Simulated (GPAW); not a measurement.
# How ZnO (zincite) absorbs and reflects light

Wanted: where ZnO (zincite) starts to absorb, how strongly, and its refractive index.

Program: GPAW 26.7.0. Level of theory: DFT, LDA, plane-wave PAW (GPAW data sets), scalar-relativistic, RPA, optical limit. Results are calculated unless marked as measured.

### Step 1. Set-up

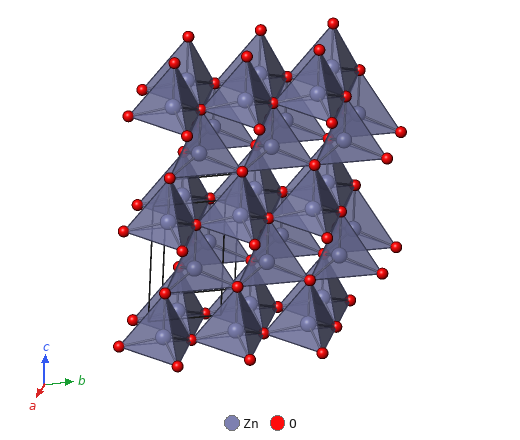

The cell as given, slightly off an axis (zinc blue, oxygen red). 2×3×2 cells are drawn. Some periodic images of atoms are drawn too.

As a file:

```cif
data_structure
_symmetry_space_group_name_H-M 'P 1'
_symmetry_Int_Tables_number 1
_cell_length_a 3.2493
_cell_length_b 3.2493
_cell_length_c 5.2057
_cell_angle_alpha 90.000
_cell_angle_beta 90.000
_cell_angle_gamma 120.000
_cell_volume 47.60
loop_
_atom_site_label
_atom_site_type_symbol
_atom_site_fract_x
_atom_site_fract_y
_atom_site_fract_z
_atom_site_occupancy
Zn1 Zn 0.66667 0.33333 0.00000 1
Zn2 Zn 0.33333 0.66667 0.50000 1
O3 O 0.33333 0.66667 0.87901 1
O4 O 0.66667 0.33333 0.37901 1
```

### Step 2. Ground state

First the ground state: is it a metal or has it a gap?

This step: DFT, LDA, plane-wave PAW (GPAW data sets), scalar-relativistic, ground state (GPAW 26.7.0).

gs.py reads:

```python
from ase import Atoms
from ase.dft.bandgap import bandgap
from gpaw import GPAW, PW, FermiDirac

atoms = Atoms(['Zn', 'Zn', 'O', 'O'],
              cell=[[3.249308000000, 0.000000000000, 0.000000000000],
                    [-1.624654000000, 2.813983272700, 0.000000000000],
                    [0.000000000000, 0.000000000000, 5.205709000000]],
              scaled_positions=[[0.666666666700, 0.333333333300, 0.000000000000],
                                [0.333333333300, 0.666666666700, 0.500000000000],
                                [0.333333333300, 0.666666666700, 0.879010000000],
                                [0.666666666700, 0.333333333300, 0.379010000000]],
              pbc=[True, True, True])
atoms.calc = GPAW(mode=PW(500), xc='LDA', kpts={'size': (9, 9, 5), 'gamma': True},
                  occupations=FermiDirac(0.05), maxiter=150, txt='gs.txt')
print('energy (eV)', atoms.get_potential_energy())
print('Fermi level (eV)', atoms.calc.get_fermi_level())
print('valence electrons', atoms.calc.get_number_of_electrons())
print('gap (eV)', bandgap(atoms.calc, output=None)[0])
print('direct gap (eV)', bandgap(atoms.calc, direct=True, output=None)[0])
atoms.calc.write('gs.gpw')
```

On the command line:

```sh
> OMP_NUM_THREADS=1 python gs.py
```

Numbers of over 12 decimals in the logs are rounded to 6 here.

The program printed:

```text
__  _  _
 | _ |_)|_||  |
 |__||  | ||/\| - 26.7.0

Versions:
  Python: 3.12.14
  ASE:    3.29.0
  Numpy:  2.5.5
  Scipy:  1.18.1
  Libxc:  7.0.0

Input parameters:
  mode=PW(ecut=500.0),
  kpts=MonkhorstPack(size=(9, 9, 5), gamma=True),
  maxiter=150,
  occupations=Occupations(name='fermi-dirac', width=0.05, fixmagmom=False),
  xc=XC(name='LDA')

Diagonalizing LCAO Hamiltonian
Converting LCAO to pw mode

        O

        Zn

           O

           Zn

Atoms  # Å, Bohr magnetons
|   | symbol |         x |        y |        z |    initial magnetic moments |
| 0 |     Zn |  1.624654 | 0.937994 | 0.000000 | ( 0.0000,  0.0000,  0.0000) |
| 1 |     Zn | -0.000000 | 1.875989 | 2.602854 | ( 0.0000,  0.0000,  0.0000) |
| 2 |      O | -0.000000 | 1.875989 | 4.575870 | ( 0.0000,  0.0000,  0.0000) |
| 3 |      O |  1.624654 | 0.937994 | 1.973016 | ( 0.0000,  0.0000,  0.0000) |

Unit cell  # Å
| periodic |         x |        y |        z |  lengths |     angles |
|      yes |  3.249308 | 0.000000 | 0.000000 | 3.249308 |  90.000000 |
|      yes | -1.624654 | 2.813983 | 0.000000 | 3.249308 |  90.000000 |
|      yes |  0.000000 | 0.000000 | 5.205709 | 5.205709 | 120.000000 |

Number of symmetries: 6
Symmetry operations  # r_c * U_cc + t_c -> r_c
|   | kind |            matrix            |
| 0 |  σ   |  1, 1, 0,  0,-1, 0,  0, 0, 1 |
| 1 |  E   |  1, 0, 0,  0, 1, 0,  0, 0, 1 |
| 2 |  C3  |  0, 1, 0, -1,-1, 0,  0, 0, 1 |
| 3 |  σ   |  0,-1, 0, -1, 0, 0,  0, 0, 1 |
| 4 |  σ   | -1, 0, 0,  1, 1, 0,  0, 0, 1 |
| 5 |  C3  | -1,-1, 0,  1, 0, 0,  0, 0, 1 |

BZ-sampling:
  Number of BZ points: 405
  Number of IBZ points: 50

  Monkhorst-Pack size: [9, 9, 5]
  Monkhorst-Pack shift: [0, 0, 0]

K-points  # in reciprocal-cell coordinates
|     |                                coordinates |     weight |
|   0 | (  0.00000000,   0.00000000,   0.00000000) | 0.00246914 |
|   1 | (  0.00000000,   0.00000000,   0.20000000) | 0.00493827 |
|   2 | (  0.00000000,   0.00000000,   0.40000000) | 0.00493827 |
|   3 | (  0.11111111,   0.00000000,  -0.40000000) | 0.01481481 |
|   4 | (  0.11111111,   0.00000000,  -0.20000000) | 0.01481481 |
|   5 | (  0.11111111,   0.00000000,   0.00000000) | 0.01481481 |
|   6 | (  0.11111111,   0.00000000,   0.20000000) | 0.01481481 |
|   7 | (  0.11111111,   0.00000000,   0.40000000) | 0.01481481 |
|   8 | (  0.22222222,  -0.11111111,   0.00000000) | 0.01481481 |
|   9 | (  0.22222222,  -0.11111111,   0.20000000) | 0.02962963 |
| ... |                                            |            |
|  49 | (  0.44444444,   0.44444444,   0.40000000) | 0.02962963 |

Plane wave coefficients: 1228
Cutoff: 500.0 eV

Spin-components: 1 (collinear spins)
Bands:           26
Projectors:      22
Spin-degeneracy: 2
Datatype:        complex128

Parallelization:
  kpt:    1
  domain: 1
  band:   1

Density:
  Valence electrons: 36.0
  Components: 1
  Grid points: [18 18 27]
  Charge: 0.0  # |e|

Potential:
  Grid points: [18 18 27]

species:
  Zn:
    name:    Zinc
    id:
    Z:       30.0
    valence: 12
    core:    18
    charge:  0.0  # [|e|]
    compensation charges:
      type: gauss
      rc: 0.37  # [Å]
      lmax: 2
    cutoffs:
      filter: 2.14  # [Å]
      core: 2.28  # [Å]
    projectors
    | kind |    occ | energy [eV] | rcut [Å] |
    |   4s |  2.000 |      -6.218 |    1.286 |
    |   4p |  0.000 |      -1.230 |    1.270 |
    |   3d | 10.000 |     -10.426 |    1.180 |
    |    s |        |      20.994 |    1.286 |
    |    p |        |      25.981 |    1.270 |
    |    d |        |      16.786 |    1.180 |

    Using partial waves for Zn as LCAO basis

  O:
    name:    Oxygen
    id:
    Z:       8.0
    valence: 6
    core:    2
    charge:  0.0  # [|e|]
    compensation charges:
      type: gauss
      rc: 0.21  # [Å]
      lmax: 2
    cutoffs:
      filter: 1.17  # [Å]
      core: 0.83  # [Å]
    projectors
    | kind |    occ | energy [eV] | rcut [Å] |
    |   2s |  2.000 |     -23.752 |    0.688 |
    |   2p |  4.000 |      -9.195 |    0.598 |
    |    s |        |       3.459 |    0.688 |
    |    p |        |      18.016 |    0.598 |
    |    d |        |       0.000 |    0.619 |

    Using partial waves for O as LCAO basis

Reference energy: -101631.619544  # eV

eigensolver:
  PPCG
  Converge bands: occupied
  niter=2

density mixing:
  MSR1-Mixer
  Pratt-step length: 0.05
  Maximum mixing coefficient: 0.75
  Old densities: 10
  SVD Regularization: 0.005
  Good broyden scale: 1.0
  Trust region scale: 1.0
  Backstep threshold: 4.0
  History deletion threshold: 6.0
  Fourier metric: weight=20.0, sigma=0.015

occupation numbers:
  Fermi-Dirac:
    width: 0.0500  # eV

poisson solver:
  ecut: 4000.0  # eV

xc functional:
  name: None

convergence criteria:
- Maximum [total energy] change in last 3 cyles: 0.0005 eV / valence electron
- Maximum integral of absolute [dens]ity change: 0.0001 electrons / valence electron
- Maximum integral of absolute [eigenst]ate change: 4e-08 eV^2 / valence electron
maximum number of iterations: 150

SCF iterations
|iter     |      energy | eigst |  dens |
|iter:   1||  -23.691250 | +0.28 |       |
|iter:   2||  -22.923581 | -1.37 | -1.01 |
|iter:   3||  -21.017907 | -0.60 | -1.06 |
|iter:   4||  -20.989518 | -3.11 | -1.63 |
|iter:   5||  -20.979591 | -2.75 | -1.89 |
|iter:   6||  -20.979579c| -4.49 | -3.06 |
|iter:   7||  -20.979598c| -5.50 | -3.43 |
|iter:   8||  -20.979603c| -6.45 | -3.74 |
|iter:   9||  -20.979603c| -7.86c| -5.12c|

Converged in 9 steps
SCF loop duration: 30.474 s (3.386 s/step)
Energy contributions relative to reference atoms: (reference = -101631.619544)

Energy contributions:
  Kinetic:          29.363970
  Coulomb:         -24.484671
  Zero:             -0.076065
  External:          0.000000
  Xc:              -25.782833
  Entropy:          -0.000009
  Spinorbit:         0.000000
  ----------------------------
  Free energy:     -20.979608
  Extrapolated:    -20.979603

dipole moment: (0.000020, -0.000011, -8.252127)  # |e|*Ang

Fermi level: 3.871
Eigenvalues  # (at kpt = [0.000, 0.000, 0.000])
| band index |      eig [eV] | occ [0-2] |
|          0 |       -14.379 |     2.000 |
|        ... |               |           |
|         10 |        -0.872 |     2.000 |
|         11 |        -0.872 |     2.000 |
|         12 |        -0.598 |     2.000 |
|         13 |         2.659 |     2.000 |
|         14 |         2.659 |     2.000 |
|         15 |         3.406 |     2.000 |
|         16 |         3.476 |     1.999 |
|         17 |         3.476 |     1.999 |
|         18 |         4.181 |     0.004 |
|         19 |         8.532 |     0.000 |
|         20 |        11.598 |     0.000 |
|         21 |        16.112 |     0.000 |
|         22 |        16.112 |     0.000 |
|         23 |        17.355 |     0.000 |
|         24 |        17.389 |     0.000 |
|         25 |        17.389 |     0.000 |

Gap: 0.705 eV
Transition (v -> c):
  (s=0, k=0, n=17, [0.00, 0.00, 0.00]) -> (s=0, k=0, n=18, [0.00, 0.00, 0.00])
No difference between direct/indirect transitions

--- standard output ---
energy (eV) -20.979603
Fermi level (eV) 3.870925
valence electrons 36.0
gap (eV) 0.704953
direct gap (eV) 0.704953
```

Wall time 33 s (1 thread of Arm Neoverse V1, shared host); peak memory 0.17 GiB.

This step gave:

| Item | Value |
| --- | --- |
| energy | -20.98 eV |
| Fermi energy | 3.871 eV |
| gap on the k-mesh | 0.7050 eV |
| direct gap on the mesh | 0.7050 eV |
| electrons | 36 |

There is a gap, 0.70 eV on this mesh (points off the mesh can give less), so no carriers' term is needed.

### Step 3. Bands for the response

At the fixed density, many empty bands are solved on the mesh of the response, since the spectrum sums over them.

This step: DFT, LDA, plane-wave PAW (GPAW data sets), scalar-relativistic, bands at fixed density (GPAW 26.7.0).

nscf.py reads:

```python
from ase.dft.bandgap import bandgap
from gpaw import GPAW, FermiDirac

calc = GPAW('gs.gpw').fixed_density(kpts={'size': (12, 12, 6), 'gamma': True}, nbands=48, convergence={'bands': 42},
                                    occupations=FermiDirac(0.001), txt='nscf.txt')
print('gap (eV)', bandgap(calc, output=None)[0])
print('direct gap (eV)', bandgap(calc, direct=True, output=None)[0])
print('top band over the Fermi level (eV)', min(calc.get_eigenvalues(kpt=k)[41] for k in range(len(calc.get_ibz_k_points()))) - calc.get_fermi_level())
calc.write('full.gpw', mode='all')
```

On the command line:

```sh
> OMP_NUM_THREADS=1 python nscf.py
```

The program printed:

```text
Diagonalizing LCAO Hamiltonian
Converting LCAO to pw mode
convergence criteria:
- Maximum integral of absolute [eigenst]ate change: 4e-08 eV^2 / valence electron
maximum number of iterations: 150

SCF iterations
|iter     |      energy | eigst |  dens |
|iter:   1||             | +3.47 |       |
|iter:   2||             | +2.39 |       |
|iter:   3||             | +1.79 |       |
|iter:   4||             | +1.05 |       |
|iter:   5||             | +0.33 |       |
|iter:   6||             | -0.41 |       |
|iter:   7||             | -1.09 |       |
|iter:   8||             | -1.78 |       |
|iter:   9||             | -2.43 |       |
|iter:  10||             | -3.10 |       |
|iter:  11||             | -3.74 |       |
|iter:  12||             | -4.38 |       |
|iter:  13||             | -5.00 |       |
|iter:  14||             | -5.66 |       |
|iter:  15||             | -6.28 |       |
|iter:  16||             | -6.91 |       |
|iter:  17||             | -7.56c|       |
SCF steps: 17
  __  _  _
 | _ |_)|_||  |
 |__||  | ||/\| - 26.7.0

Versions:
  Python: 3.12.14
  ASE:    3.29.0
  Numpy:  2.5.5
  Scipy:  1.18.1
  Libxc:  7.0.0

Input parameters:
  mode=PW(ecut=500.0),
  convergence={'bands': 42},
  gpts=array([18, 18, 27]),
  kpts=MonkhorstPack(size=(12, 12, 6), gamma=True),
  maxiter=150,
  nbands=48,
  occupations=Occupations(name='fermi-dirac', width=0.001, fixmagmom=False),
  parallel={},
  xc=XC(name='LDA')

--- standard output ---
gap (eV) 0.704953
direct gap (eV) 0.704953
top band over the Fermi level (eV) 29.985399
```

Elapsed: 3.2 min, on 1 thread; peak memory 0.27 GiB.

(Part 1 of 2 ends here.)

[Machine, clock and banner lines and Python warnings are left out of the logs.]

[Logs are printed without paths, hosts, clocks, repeated set-up lines and the standing remarks that a program may print on its own settings, such as how far it seeks lower states.]

[Hosts, paths, dates, database ids (printed as entryN), source tags and the programs' standing remarks are cut or masked in the printed files.]
